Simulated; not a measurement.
Single-point calculation, with input and output: ThH$_{2}$

- system: ThH$_{2}$ (3 atoms in the cell)
- method: DFT, PBEsol, dispersion d4, plane waves, PAW, no spin polarisation

The structure was built on a prototype by a generator; it need not be a known phase. Figures and captions count atoms from 1; the log counts them from 0 in places.

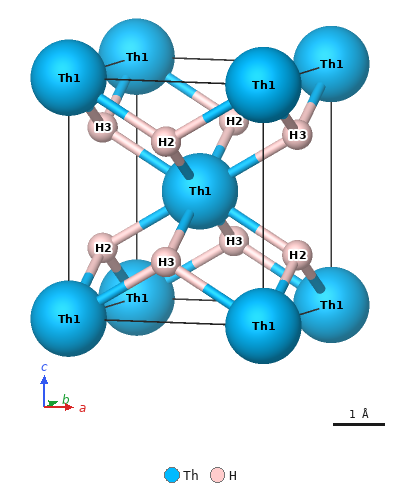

**Figure 1.** The structure as given in the input (ball-and-stick view of the cell 2 times as large as that of the calculation, set on its symmetry axes, seen slightly off an axis; atoms are numbered from 1 in the order of the input).

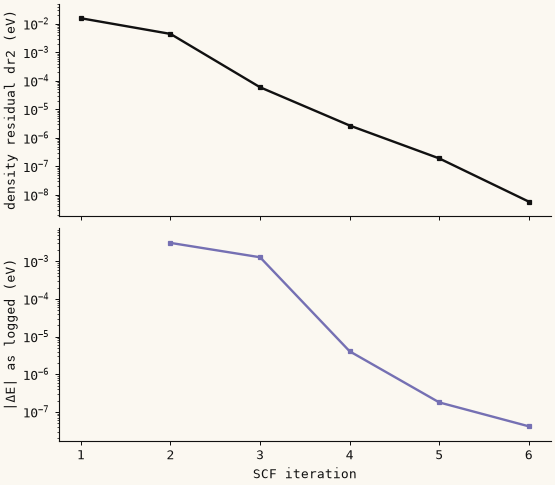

**Figure 2.** Convergence of the self-consistent field: density residual dr2 and size of the energy change against the SCF iteration. The residual falls at every step.

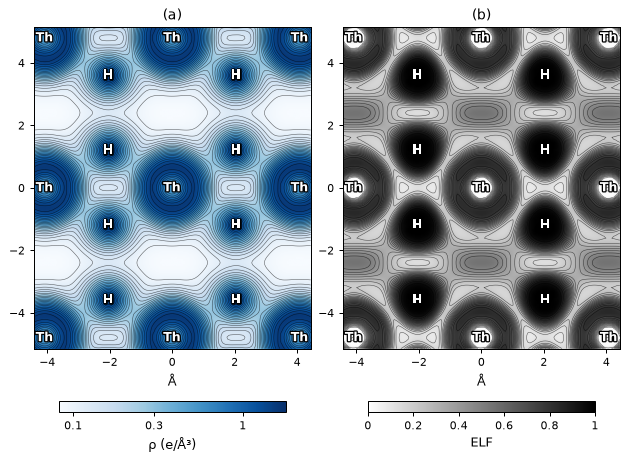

**Figure 3.** (a) valence pseudo-density; (b) ELF on the (100) plane of the conventional cell. The plane passes through Th and H nuclei. Th–H (2.37 Å): the density is about 0.48 e/Å³ at the midpoint, with its minimum of 0.28 e/Å³ about 1.5 Å from Th; the ELF climbs to about 1 towards the hydrogen, as it does in any bond to H. Away from the nuclei the density in this plane falls to 0.08 e/Å³ at its lowest.5. The strong features right at Th lie inside the PAW spheres (semicore, d or f shells) and say nothing about bonding. In a PAW calculation such maps are meaningful between the atoms, not at the nuclei.

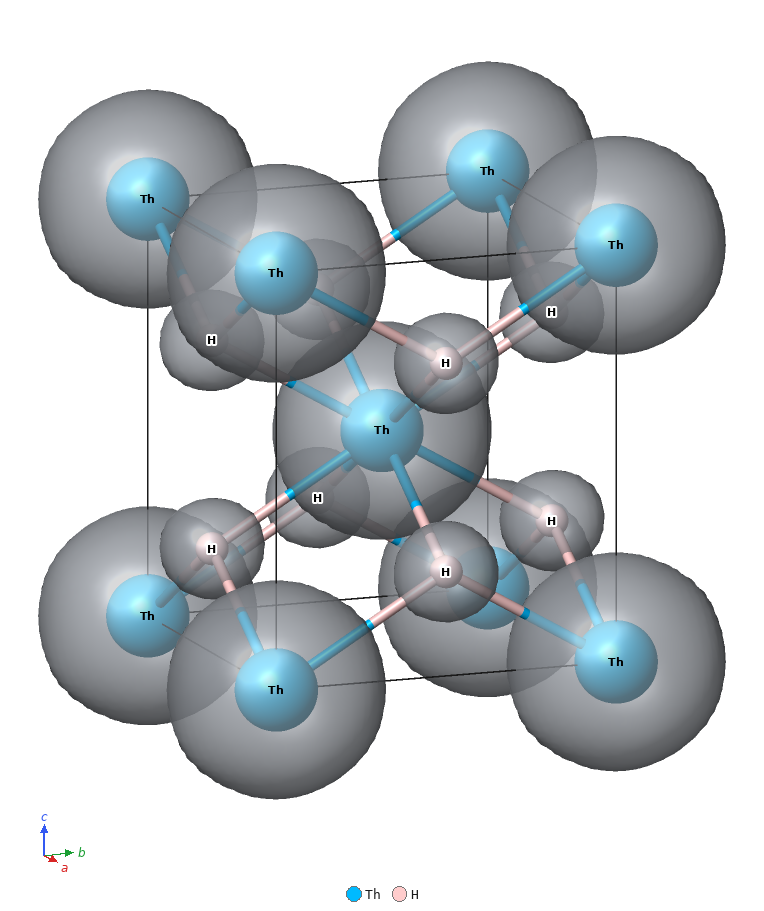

**Figure 4.** Isosurface of the valence pseudo-density at 0.4 e/Å³ (grey), seen slightly off an axis. Sticks mark near contacts. The outline is the cell set on symmetry axes. At this value the density breaks into separate islands; it holds about 60 % of the electrons treated as valence (semicore included). It is pinched off along the Th–H (2.37 Å) contacts. On the grid the lowest density along these lines, outside the cores, is 0.28 e/Å³ (Th–H, 2.37 Å).

These pictures come from the run below.

Input file:
```yaml
crystal:
  lattice:
    - [-2.0406721902, 2.0406721902, 2.3984548173]
    - [2.0406721902, -2.0406721902, 2.3984548173]
    - [2.0406721902, 2.0406721902, -2.3984548173]
  atoms:
    - { symbol: Th, position: [0.0, 0.0, 0.0] }
    - { symbol: H, position: [0.75, 0.25, 0.5] }
    - { symbol: H, position: [0.25, 0.75, 0.5] }
basis:
  ecutwfc: 420
  ecutrho_ratio: 4
kpoints:
  mp_grid: { grid: [12, 12, 12] }
hamiltonian:
  xc: pbesol
  dispersion: d4
scf:
  occupations: { method: gaussian, width: 0.05 }
output:
  forces: true
  stress: true
  write_density: true
  write_potential: true
  elf: true
  volumetric_format: npy
```

Command:
```bash
dft run input.yaml --threads 4 --pin off --max-ram 4096MiB --backend cpu --events-out ev --progress --plain --runs-dir out
```

Log:
```
Engine: dft, aarch64-unknown-linux-gnu
Pseudopotentials: kind: paw
Pseudopotential: Th, paw, valence charge 12, recommended cutoff 420 eV (normal), Th.paw
Pseudopotential: H, paw, valence charge 1, recommended cutoff 420 eV (normal), H.paw
Functional definition: PBEsol
  exchange = pbesol_x
  correlation = pbesol_c
Crystal: 3 atoms, lattice volume = 39.952 Å³
Basis set: ecut = 420 eV, 789 PW (Γ), exchange–correlation on 54×54×54 points (8 copies of the dense FFT grid, shifted against one another)
Bands: 11, of which v1, the nominal top of the filled ones, is band 7 counted from 1 (6 counted from 0)
Symmetry: 16 space group operations
Space group: I4/mmm (ITA 139), of the structure as read, at distance tolerance 3.4e-5 Å
k-points: 163 of 1728
Non-local potential: Th, projectors of the file, l = 0: 3, l = 1: 2, l = 2: 2, l = 3: 3
Non-local potential: H, projectors of the file, l = 0: 2, l = 1: 1
PAW form: soft (Blöchl's): semilocal exchange-correlation on the pseudo side does not see the compensation charge
PAW frozen core: Th, regenerated for the run's functional, and the local potential with it (the file was generated under x = pbe(κ = 0.804, μ = 0.2195149727645171), c = pbe(β = 0.06672455060314922))
PAW one-centre angular grid: Th, 590 points (default); XC on 64 Gauss nodes
PAW one-centre angular grid: H, 110 points (default); XC on 64 Gauss nodes
Initial density: superposition of atomic densities (neutral atoms: chi_scale 0, normalization atom), corrected by the library's trained network
Initial wavefunctions: pseudopotential atomic-orbital guess
Functional: x = pbesol(κ = 0.804, μ = 0.12345679012345678), c = pbesol(β = 0.046)
SCF iter   1: F=—  HF=-13089.409381 eV  |F-HF|=—  |Δ(HF+E_count)|=         —  Δρ=7.47e-3  dr2=1.57e-2  ethr=1.77e-3  ⟨swp⟩=4.0  Hψ=8925  notcnv=0
preconditioner: auto → Kerker (q_TF=auto, 2.291 Å⁻¹)  [metal: Δε(μ)=0.003 eV  Ē_g=12.049 eV  σ=0.050 eV  W_gap=0.03  n_scr=12 (ndim 8)  ℏωp=20.4 eV  f_vac=0.000  D(μ)=1.23/eV (n_scr^D=12)]
SCF iter   2: F=—  HF=-13089.406268 eV  |F-HF|=—  |Δ(HF+E_count)|=   3.11e-3  Δρ=3.84e-3  dr2=4.43e-3  ethr=1.12e-4  ⟨swp⟩=1.6  Hψ=3322  notcnv=0
SCF iter   3: F=—  HF=-13089.404981 eV  |F-HF|=—  |Δ(HF+E_count)|=   1.29e-3  Δρ=3.79e-4  dr2=5.97e-5  ethr=3.16e-5  ⟨swp⟩=2.0  Hψ=2134  notcnv=0
SCF iter   4: F=—  HF=-13089.404977 eV  |F-HF|=—  |Δ(HF+E_count)|=   4.07e-6  Δρ=8.61e-5  dr2=2.72e-6  ethr=4.26e-7  ⟨swp⟩=2.5  Hψ=2617  notcnv=0
SCF iter   5: F=—  HF=-13089.404976 eV  |F-HF|=—  |Δ(HF+E_count)|=   1.78e-7  Δρ=1.72e-5  dr2=1.91e-7  ethr=1.94e-8  ⟨swp⟩=1.5  Hψ=2321  notcnv=0
SCF iter   6: F=-13089.404976 eV  HF=-13089.404976 eV  |F-HF|=1.53e-10  |Δ(HF+E_count)|=   4.12e-8  Δρ=4.04e-6  dr2=5.82e-9  ethr=7.14e-10  ⟨swp⟩=9.4  Hψ=12636  notcnv=0
SCF 1 converged in 6 iterations: F = -13089.404976 eV  dr2 = 5.82e-9
  greatest PAW one-centre occupation: 0.979 electrons in one spin orbital (limit 2), on the Th atom at site 0 (counted from 0), in its partial waves of l = 0
SCF converged after 6 iterations
Free energy (F): -13089.404976 eV
Harris-Foulkes:  -13089.404976 eV  (|F-HF|=1.53e-10)
Internal energy: -13089.403461 eV  (E = F + TS)
E sigma→0 (E₀):  -13089.404219 eV
Entropy (-TS):   -0.001515 eV (-0.505 meV/atom)
Fermi energy:    13.111164 eV
--- Per-component energies (eV) ---
  E_band       = -25.621553
  E_kinetic    = 252.388543
  E_local      = -371.397671  (includes V_loc(G=0)·N_el)
  E_nonlocal   = 160.922660
  E_hartree    = 91.136385
  E_xc         = -404.721245
  E_vxc        = -202.196044  (∫ρ·V_xc dr)
  E_paw        = -11873.826451  (= ΣΔE_a)
  E_vpaw       = -47.610042  (= ΣTr[D̂ρ^β])
  E_aug_tail   = -0.002362  (compensation charges beyond the density's cutoff)
  E_ewald      = -943.598159
  E_disp       = -0.442488  (pairwise vdW)
  E_core_change = 0.137329  (= ΣΔE_core)
  E_smearing   = -0.001515  (= −TS)
  E_closure    = -0.000000  (closes the sum)
  Σ components = -13089.404976   (vs F -13089.404976, Δ=0.00e0)
--- Forces (eV/Å), atoms counted from 1 ---
  atom   1  Th     0.00000000     0.00000000     0.00000000
  atom   2  H      0.00000000    -0.00000000     0.00000000
  atom   3  H     -0.00000000    -0.00000000     0.00000000
  max |Σ_I F_I| component: 3.52e-19 eV/Å
--- Stress (GPa, compression-positive) ---
       -3.466707       0.000000       0.000000
        0.000000      -3.466707       0.000000
       -0.000000       0.000000      -3.489602
  P = ⅓ Tr σ = -3.4743 GPa (-34.743 kbar)
--- Band table (eV; the first three rows and the last of 163) ---
  k-point 0: bands = ["-26.8326", "-4.1022", "-4.1022", "-4.0411", "4.9331", "9.4985", "13.0763", "13.0763", "14.1717", "14.1717", "14.2795"]
  k-point 1: bands = ["-26.8245", "-4.2377", "-4.1155", "-4.0797", "5.2142", "9.2675", "13.2378", "13.3523", "13.7482", "13.9795", "14.5508"]
  k-point 2: bands = ["-26.8023", "-4.5797", "-4.1831", "-4.1519", "5.9776", "8.7660", "12.8940", "13.6572", "13.8823", "13.9432", "14.8339"]
  k-point 162: bands = ["-26.6548", "-5.4210", "-4.8634", "-4.8634", "6.1820", "10.2046", "10.6715", "14.4125", "14.5281", "14.5281", "15.5355"]
```

File rho_z.tsv:
```
# z_ang	rho[e/angstrom^3]
# format = dft-planar-average/11
# lattice	-2.040672190	2.040672190	2.398454817
# lattice	2.040672190	-2.040672190	2.398454817
# lattice	2.040672190	2.040672190	-2.398454817
# sites	3
# site	90	0.000000000	0.000000000	0.000000000
# site	1	0.000000000	2.040672190	1.199227409
# site	1	2.040672190	0.000000000	1.199227409
0.000000	4.519930e-1
0.138982	4.508255e-1
0.277963	4.471525e-1
0.416945	4.400517e-1
0.555926	4.269953e-1
0.694908	4.047885e-1
0.833889	3.728341e-1
0.972871	3.350626e-1
1.111852	2.988585e-1
1.250834	2.718214e-1
1.389816	2.580662e-1
1.528797	2.574389e-1
1.667779	2.659635e-1
1.806760	2.748271e-1
1.945742	2.748271e-1
2.084723	2.659635e-1
2.223705	2.574389e-1
2.362686	2.580662e-1
2.501668	2.718214e-1
2.640650	2.988585e-1
2.779631	3.350626e-1
2.918613	3.728341e-1
3.057594	4.047885e-1
3.196576	4.269953e-1
3.335557	4.400517e-1
3.474539	4.471525e-1
3.613520	4.508255e-1
```

File v_z.tsv:
```
# z_ang	v_es[eV]	v_tot[eV]
# format = dft-planar-average/11
# xc	pbesol
# density_cutoff_ev	1680
# datasets	Th=:simpson_from_first_knot:soft:shift=-831490	H=:simpson_from_first_knot:soft
# lattice	-2.040672190	2.040672190	2.398454817
# lattice	2.040672190	-2.040672190	2.398454817
# lattice	2.040672190	2.040672190	-2.398454817
# sites	3
# site	90	0.000000000	0.000000000	0.000000000
# site	1	0.000000000	2.040672190	1.199227409
# site	1	2.040672190	0.000000000	1.199227409
0.000000	-4.070656e0	-1.691932e1
0.138982	-3.811627e0	-1.657544e1
0.277963	-3.047621e0	-1.557001e1
0.416945	-1.794570e0	-1.395586e1
0.555926	-1.150366e-1	-1.184897e1
0.694908	1.894903e0	-9.403102e0
0.833889	4.060418e0	-6.841700e0
0.972871	6.174371e0	-4.402713e0
1.111852	7.990101e0	-2.343653e0
1.250834	9.370021e0	-7.986552e-1
1.389816	1.007493e1	1.610696e-3
1.528797	1.005146e1	1.736054e-2
1.667779	9.712222e0	-3.158482e-1
1.806760	9.371848e0	-6.595416e-1
1.945742	9.371848e0	-6.595416e-1
2.084723	9.712222e0	-3.158482e-1
2.223705	1.005146e1	1.736054e-2
2.362686	1.007493e1	1.610696e-3
2.501668	9.370021e0	-7.986552e-1
2.640650	7.990101e0	-2.343653e0
2.779631	6.174371e0	-4.402713e0
2.918613	4.060418e0	-6.841700e0
3.057594	1.894903e0	-9.403102e0
3.196576	-1.150366e-1	-1.184897e1
3.335557	-1.794570e0	-1.395586e1
3.474539	-3.047621e0	-1.557001e1
3.613520	-3.811627e0	-1.657544e1
```

Key numbers:

```tsv
quantity	value
outcome	converged
space group (tolerance 0.01 Å)	I4/mmm (139)
electrons treated	14
free energy	−13089.4050 eV
Fermi energy	13.111 eV
pressure	−3.47 GPa
largest force (length of the vector)	under 0.001 eV/Å
hardware	4 threads of an Arm (aarch64) CPU, shared host
wall time	1.9 s (CPU time 6.4 s)
peak memory	0.38 GiB
```

Notes:

Settings chosen away from the usual ones: hamiltonian.dispersion = "d4". Spin–orbit coupling is left out, which matters for Th.
